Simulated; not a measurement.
**GeH5ClO: nudged elastic band**

- system: GeH5ClO
- method: RKS PBE/def2-SVP

It belongs to a series of runs on one base structure; here: band between the two ends.

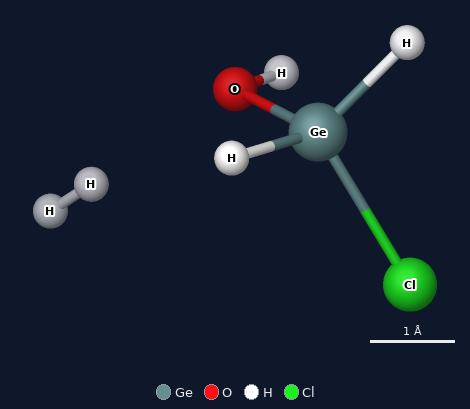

*The structure as given in the input (ball-and-stick view, seen at a tilt). Sticks mark near contacts.*

Bond lengths as drawn: Cl–Ge 2.18 Å, Ge–H 1.54 to 1.55 Å, Ge–O 1.79 Å, H–H 0.77 Å and H–O 0.98 Å.

### Input file
```yaml
crystal:
  periodic: [false, false, false]
  atoms:
    - { symbol: Ge, position_ang: [-0.36005, 0.483156, -0.2578] }
    - { symbol: O, position_ang: [0.112423, -0.169617, 1.344412] }
    - { symbol: H, position_ang: [-0.665775, -0.340482, 1.908587] }
    - { symbol: H, position_ang: [0.972838, 0.640706, -1.014434] }
    - { symbol: H, position_ang: [-1.207324, 1.773333, -0.110505] }
    - { symbol: Cl, position_ang: [-1.616827, -0.959846, -1.307994] }
    - { symbol: H, position_ang: [1.521259, -2.890354, 2.321599] }
    - { symbol: H, position_ang: [1.242157, -2.232295, 2.031338] }
basis:
  gaussian: { orbitals: def2-SVP }
hamiltonian:
  xc: pbe
neb:
  order_check: false
  images: 5
  f_tol: 0.03
  max_iterations: 60
  final_atoms:
    - { symbol: Ge, position_ang: [-0.39689462, -0.48891394, -0.28819174] }
    - { symbol: O, position_ang: [0.82083821, -0.03712047, 2.16042547] }
    - { symbol: H, position_ang: [0.14501182, -0.26500146, 2.82633666] }
    - { symbol: H, position_ang: [1.02582924, -0.00334544, -0.63488673] }
    - { symbol: H, position_ang: [-1.27636521, 0.56891518, 0.41183568] }
    - { symbol: Cl, position_ang: [-1.37450667, -0.84971416, -2.23471618] }
    - { symbol: H, position_ang: [-0.42216766, -1.86774734, 0.41463706] }
    - { symbol: H, position_ang: [1.47695588, -0.75247137, 2.25976278] }
  initial_path:
    images:
      - { positions_ang: [[-0.36005, 0.483156, -0.2578], [0.112423, -0.169617, 1.344412], [-0.665775, -0.340482, 1.908587], [0.972838, 0.640706, -1.014434], [-1.207324, 1.773333, -0.110505], [-1.616827, -0.959846, -1.307994], [1.521259, -2.890354, 2.321599], [1.242157, -2.232295, 2.031338]] }
      - { positions_ang: [[-0.25859162, 0.3414551, -0.15486169], [0.12083013, -0.16307943, 1.61357638], [-0.68969692, -0.38385488, 2.1193428], [1.09947992, 0.46738266, -0.8740474], [-1.0811298, 1.63600864, -0.16356137], [-1.4664558, -1.20012594, -1.12701571], [1.24144501, -2.46046209, 1.68356234], [1.03282008, -1.93272306, 1.81820765]] }
      - { positions_ang: [[-0.15713325, 0.1997542, -0.05192338], [0.12923727, -0.15654186, 1.88274077], [-0.71361885, -0.42722776, 2.3300986], [1.22612184, 0.29405931, -0.7336608], [-0.9549356, 1.49868428, -0.21661775], [-1.31608459, -1.44040588, -0.94603742], [0.96163102, -2.03057017, 1.04552568], [0.82348317, -1.63315112, 1.60507731]] }
      - { positions_ang: [[-0.05567487, 0.0580533, 0.05101493], [0.1376444, -0.15000429, 2.15190515], [-0.73754077, -0.47060064, 2.54085439], [1.35276377, 0.12073597, -0.59327419], [-0.8287414, 1.36135992, -0.26967412], [-1.16571339, -1.68068581, -0.76505914], [0.68181702, -1.60067826, 0.40748902], [0.61414625, -1.33357918, 1.39194696]] }
      - { positions_ang: [[-0.16941479, -0.12426911, -0.06205396], [0.36537567, -0.11237635, 2.15474526], [-0.44335658, -0.40206758, 2.63601515], [1.24378559, 0.0793755, -0.60714504], [-0.97794934, 1.09721167, -0.04250419], [-1.23531115, -1.40369526, -1.25494482], [0.31382213, -1.68970129, 0.4098717], [0.90174946, -1.13987658, 1.6812189]] }
      - { positions_ang: [[-0.2831547, -0.30659153, -0.17512285], [0.59310694, -0.07474841, 2.15758536], [-0.14917238, -0.33353452, 2.73117591], [1.13480742, 0.03801503, -0.62101589], [-1.12715727, 0.83306342, 0.18466574], [-1.30490891, -1.12670471, -1.7448305], [-0.05417277, -1.77872432, 0.41225438], [1.18935267, -0.94617397, 1.97049084]] }
      - { positions_ang: [[-0.39689462, -0.48891394, -0.28819174], [0.82083821, -0.03712047, 2.16042547], [0.14501182, -0.26500146, 2.82633666], [1.02582924, -0.00334544, -0.63488673], [-1.27636521, 0.56891518, 0.41183568], [-1.37450667, -0.84971416, -2.23471618], [-0.42216766, -1.86774734, 0.41463706], [1.47695588, -0.75247137, 2.25976278]] }
```

Launch command:
```bash
dft run input.yaml --threads 2 --pin off --max-ram 3072MiB --backend cpu --events-out ev --progress --plain --runs-dir out
```

### What the program printed
```
Engine: dft, aarch64-unknown-linux-gnu
Functional definition: PBE
  parameter kappa = 0.804
  parameter beta = 0.06672455060314922
  exchange = pbe_x(kappa = kappa, mu = beta*pi^2/3)
  correlation = pbe_c(beta = beta)
979 factors; their error is unknown
mean field evaluation 1: about -71135.5787 eV, gradient 5.8e1 eV
mean field evaluation 2: about -71080.8590 eV, gradient 1.6e2 eV
mean field evaluation 4: about -71141.0981 eV, gradient 1.2e1 eV
mean field evaluation 8: about -71141.3716 eV, gradient 1.3e-1 eV
mean field evaluation 16: about -71141.3186 eV, gradient 3.0e-5 eV
mean field -71141.31858203 eV, -2614.3952365719 hartree, gradient 3.0e-5 eV, S^2 0.000000; 0 other end points of the search recorded, 0 dependent functions left out
the calculation of the forces begins
reference -71141.31861645 eV, -2614.3952378369 hartree; 31, 31 occupied and 58, 58 virtual orbitals, 979 factors
979 factors; their error is unknown
mean field evaluation 32: about -71141.3139 eV, gradient 3.1e-5 eV
mean field -71141.31392276 eV, -2614.3950653470 hartree, gradient 3.1e-5 eV, S^2 0.000000; 0 other end points of the search recorded, 0 dependent functions left out
[... from here on the field's lines of each further geometry are left out, up to the last ...]
NEB iter   1: max|band force component| = 1.079e1 eV/Å  barrier→ = 2.7113 eV  barrier← = 2.7066 eV  Δτ_max = 0.2000 Å  (178 SCF iters)
NEB iter   2: max|band force component| = 1.821e0 eV/Å  barrier→ = 1.5614 eV  barrier← = 1.5568 eV  Δτ_max = 0.2000 Å  (156 SCF iters)
NEB iter   3: max|band force component| = 1.045e0 eV/Å  barrier→ = 1.1373 eV  barrier← = 1.1326 eV  Δτ_max = 0.2000 Å  (144 SCF iters)
NEB iter   4: max|band force component| = 1.127e1 eV/Å  barrier→ = 1.5828 eV  barrier← = 1.5781 eV  Δτ_max = 0.1003 Å  (140 SCF iters)
NEB iter   5: max|band force component| = 2.184e0 eV/Å  barrier→ = 0.8991 eV  barrier← = 0.8944 eV  Δτ_max = 0.1778 Å  (137 SCF iters)
NEB iter   6: max|band force component| = 9.937e-1 eV/Å  barrier→ = 0.8824 eV  barrier← = 0.8777 eV  Δτ_max = 0.1241 Å  (130 SCF iters)
NEB iter   7: max|band force component| = 8.216e-1 eV/Å  barrier→ = 0.8803 eV  barrier← = 0.8757 eV  CI = image 4  Δτ_max = 0.2000 Å  (131 SCF iters)
NEB iter   8: max|band force component| = 1.392e0 eV/Å  barrier→ = 1.2714 eV  barrier← = 1.2668 eV  CI = image 4  Δτ_max = 0.1996 Å  (135 SCF iters)
NEB iter   9: max|band force component| = 1.160e0 eV/Å  barrier→ = 1.6399 eV  barrier← = 1.6353 eV  CI = image 4  Δτ_max = 0.2000 Å  (138 SCF iters)
NEB iter  10: max|band force component| = 1.888e0 eV/Å  barrier→ = 1.9407 eV  barrier← = 1.9361 eV  CI = image 4  Δτ_max = 0.0997 Å  (134 SCF iters)
NEB iter  11: max|band force component| = 1.269e0 eV/Å  barrier→ = 1.8209 eV  barrier← = 1.8162 eV  CI = image 4  Δτ_max = 0.1484 Å  (128 SCF iters)
NEB iter  12: max|band force component| = 4.425e-1 eV/Å  barrier→ = 1.7373 eV  barrier← = 1.7326 eV  CI = image 4  Δτ_max = 0.0907 Å  (127 SCF iters)
NEB iter  13: max|band force component| = 2.170e-1 eV/Å  barrier→ = 1.7290 eV  barrier← = 1.7243 eV  CI = image 4  Δτ_max = 0.0656 Å  (129 SCF iters)
NEB iter  14: max|band force component| = 1.650e-1 eV/Å  barrier→ = 1.7230 eV  barrier← = 1.7184 eV  CI = image 4  Δτ_max = 0.0244 Å  (124 SCF iters)
NEB iter  15: max|band force component| = 1.100e-1 eV/Å  barrier→ = 1.7214 eV  barrier← = 1.7168 eV  CI = image 4  Δτ_max = 0.0125 Å  (128 SCF iters)
NEB iter  16: max|band force component| = 4.574e-2 eV/Å  barrier→ = 1.7207 eV  barrier← = 1.7160 eV  CI = image 4  Δτ_max = 0.0111 Å  (126 SCF iters)
NEB iter  17: max|band force component| = 5.961e-2 eV/Å  barrier→ = 1.7201 eV  barrier← = 1.7155 eV  CI = image 4  Δτ_max = 0.0056 Å  (122 SCF iters)
NEB iter  18: max|band force component| = 5.427e-2 eV/Å  barrier→ = 1.7199 eV  barrier← = 1.7153 eV  CI = image 4  Δτ_max = 0.0111 Å  (100 SCF iters)
NEB iter  19: max|band force component| = 3.880e-2 eV/Å  barrier→ = 1.7195 eV  barrier← = 1.7149 eV  CI = image 4  Δτ_max = 0.0174 Å  (128 SCF iters)
the calculation of the forces begins
reference -71141.13067437 eV, -2614.3883310929 hartree; 31, 31 occupied and 58, 58 virtual orbitals, 979 factors
979 factors; their error is unknown
mean field evaluation 800: about -71138.8069 eV, gradient 1.8e1 eV
mean field -71139.59951190 eV, -2614.3320619099 hartree, gradient 9.0e-6 eV, S^2 0.000000; 1 other end points of the search recorded, 0 dependent functions left out
the calculation of the forces begins
reference -71139.59954337 eV, -2614.3320630664 hartree; 31, 31 occupied and 58, 58 virtual orbitals, 979 factors
NEB iter  20: max|band force component| = 2.035e-2 eV/Å  barrier→ = 1.7191 eV  barrier← = 1.7144 eV  CI = image 4  Δτ_max = 0.0000 Å  (255 SCF iters)
```

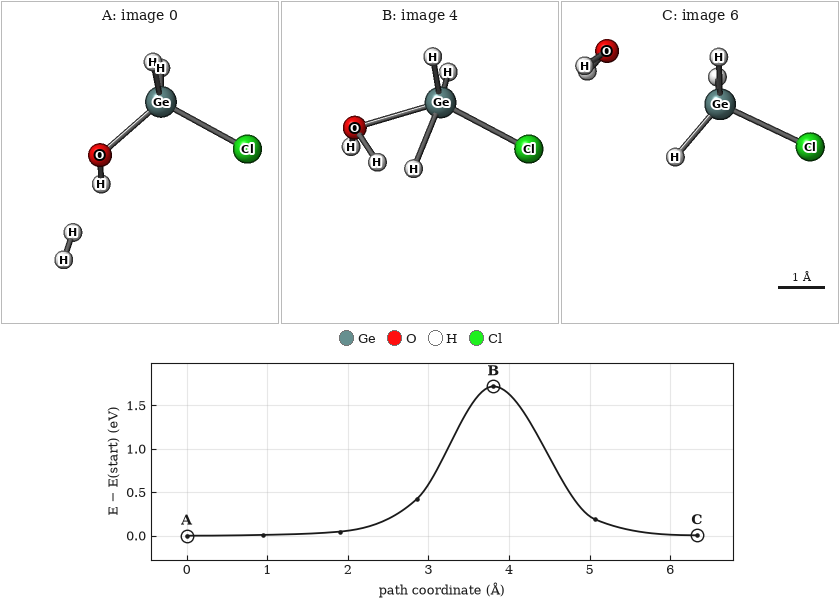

*Images of the last band (counted from 0; ball-and-stick, seen at a tilt) above the energy along the path; the line is a cubic interpolation that uses the forces.*

The highest image is number 4, 1.719 eV above the start and 1.714 eV above the end (the climbing image); the end lies 0.005 eV above the start. The path is 6.33 Å long. The band converged in 20 iterations.

```
Total energy: -71139.59954337 eV, -2614.3320630664 hartree
Atom 0 at    -0.055902    -0.158072     0.016504 Å, force     0.000450     0.005245    -0.000488 eV/Å
Atom 1 at     0.375274    -0.160784     1.995677 Å, force    -0.013242    -0.020329    -0.009895 eV/Å
Atom 2 at    -0.422319    -0.113262     2.563332 Å, force     0.002992     0.008085     0.005008 eV/Å
Atom 3 at     1.279158     0.231575    -0.650714 Å, force    -0.000440    -0.000277    -0.001434 eV/Å
Atom 4 at    -1.035897     1.042219     0.188381 Å, force     0.002357     0.001402     0.001343 eV/Å
Atom 5 at    -1.307843    -1.402335    -1.315846 Å, force     0.000996    -0.001620     0.002090 eV/Å
Atom 6 at     0.598080    -1.828322     0.625530 Å, force     0.001030    -0.003008    -0.003415 eV/Å
Atom 7 at     0.568151    -1.306418     1.492339 Å, force     0.005857     0.010502     0.006791 eV/Å
Dipole moment:    -0.023632     0.203428     0.404330 e Å
this run last wrote the band of iteration 20 to [file]
```

### The last band as extended XYZ (Å, eV, eV/Å)
```
8
Properties=species:S:1:pos:R:3:forces:R:3 image=0 energy=-71141.31858
Ge   -0.3600    0.4832   -0.2578   -0.0010   0.0005  -0.0182
O     0.1124   -0.1696    1.3444   -0.0069  -0.0051   0.0023
H    -0.6658   -0.3405    1.9086    0.0033   0.0015  -0.0006
H     0.9728    0.6407   -1.0144    0.0016   0.0011   0.0024
H    -1.2073    1.7733   -0.1105   -0.0002  -0.0008   0.0053
Cl   -1.6168   -0.9598   -1.3080    0.0030   0.0023   0.0075
H     1.5213   -2.8904    2.3216   -0.0118   0.0286  -0.0135
H     1.2422   -2.2323    2.0313    0.0119  -0.0282   0.0147
8
Properties=species:S:1:pos:R:3:forces:R:3 image=1 energy=-71141.30954
Ge   -0.3044    0.4296   -0.1434   -0.0021   0.0024  -0.0022
O     0.0633    0.0393    1.5688    0.0020  -0.0018  -0.0028
H    -0.7505   -0.1127    2.0860    0.0017  -0.0040  -0.0035
H     1.0793    0.5768   -0.8050   -0.0024   0.0041  -0.0046
H    -1.2374    1.6633   -0.2493   -0.0017   0.0037   0.0019
Cl   -1.3772   -1.2338   -1.0619   -0.0033   0.0049  -0.0045
H     1.4061   -2.8864    1.7520    0.0042  -0.0059   0.0122
H     1.1195   -2.1716    1.7679    0.0016  -0.0034   0.0035
8
Properties=species:S:1:pos:R:3:forces:R:3 image=2 energy=-71141.27153
Ge   -0.2378    0.3289    0.0142   -0.0141   0.0261  -0.0175
O     0.0020    0.0775    1.7746   -0.0120   0.0018  -0.0016
H    -0.8444   -0.0237    2.2496   -0.0167  -0.0026  -0.0160
H     1.1929    0.4189   -0.5502   -0.0082   0.0134  -0.0034
H    -1.1527    1.5532   -0.2397    0.0010   0.0295  -0.0144
Cl   -1.2584   -1.3750   -0.8941   -0.0162   0.0171   0.0212
H     1.2397   -2.6371    1.0568    0.0394  -0.0517   0.0236
H     1.0574   -2.0381    1.5040    0.0266  -0.0335   0.0081
8
Properties=species:S:1:pos:R:3:forces:R:3 image=3 energy=-71140.89801
Ge   -0.1459    0.1288    0.0836   -0.1099   0.2903   0.0827
O     0.1567    0.0065    1.8726   -0.1300   0.1205  -0.1333
H    -0.6491   -0.0282    2.4211   -0.1165   0.0631  -0.1116
H     1.2619    0.2857   -0.5242   -0.0503   0.0259   0.0730
H    -1.1428    1.2899   -0.0421   -0.0689   0.2779  -0.1420
Cl   -1.1520   -1.4584   -1.0635    0.0339   0.0132   0.2751
H     0.8634   -2.1915    0.7741    0.2054  -0.3581   0.0911
H     0.8067   -1.7283    1.3936    0.2362  -0.4328  -0.1351
8
Properties=species:S:1:pos:R:3:forces:R:3 image=4 energy=-71139.59951
Ge   -0.0559   -0.1581    0.0165    0.0004   0.0052  -0.0005
O     0.3753   -0.1608    1.9957   -0.0132  -0.0203  -0.0099
H    -0.4223   -0.1133    2.5633    0.0030   0.0081   0.0050
H     1.2792    0.2316   -0.6507   -0.0004  -0.0003  -0.0014
H    -1.0359    1.0422    0.1884    0.0024   0.0014   0.0013
Cl   -1.3078   -1.4023   -1.3158    0.0010  -0.0016   0.0021
H     0.5981   -1.8283    0.6255    0.0010  -0.0030  -0.0034
H     0.5682   -1.3064    1.4923    0.0059   0.0105   0.0068
8
Properties=species:S:1:pos:R:3:forces:R:3 image=5 energy=-71141.13064
Ge   -0.1677   -0.3859   -0.2589   -0.0383  -0.0827  -0.1104
O     0.7410   -0.1503    2.2927    0.1098   0.0154   0.1175
H    -0.1552   -0.0877    2.6775    0.0554   0.0196   0.0322
H     1.1265    0.2273   -0.8406   -0.0337  -0.0029  -0.0483
H    -1.0611    0.6810    0.4144   -0.0100  -0.1473   0.0563
Cl   -1.4338   -1.1686   -1.8737    0.0005   0.0620  -0.2388
H     0.1645   -1.7185    0.4743   -0.1524   0.0444  -0.0342
H     0.7845   -1.0926    2.0295    0.0686   0.0914   0.2257
8
Properties=species:S:1:pos:R:3:forces:R:3 image=6 energy=-71141.31392
Ge   -0.3969   -0.4889   -0.2882    0.0012   0.0022  -0.0002
O     0.8208   -0.0371    2.1604   -0.0044   0.0073  -0.0146
H     0.1450   -0.2650    2.8263   -0.0042  -0.0044   0.0060
H     1.0258   -0.0033   -0.6349   -0.0012  -0.0013   0.0016
H    -1.2764    0.5689    0.4118    0.0006  -0.0008  -0.0006
Cl   -1.3745   -0.8497   -2.2347    0.0018   0.0004   0.0038
H    -0.4222   -1.8677    0.4146    0.0008   0.0024   0.0022
H     1.4770   -0.7525    2.2598    0.0054  -0.0059   0.0018
```

### Summary

- outcome: converged
- highest image above the start: 1.719 eV
- highest image above the end: 1.714 eV
- hardware: 2 threads of Arm Neoverse V1, 24 GiB of memory available, shared host
- wall time: 2.3 min (CPU time 4.5 min)
- peak memory: 0.13 GiB

### Remarks

Whether the highest image is a saddle point, and of what order, was not checked.
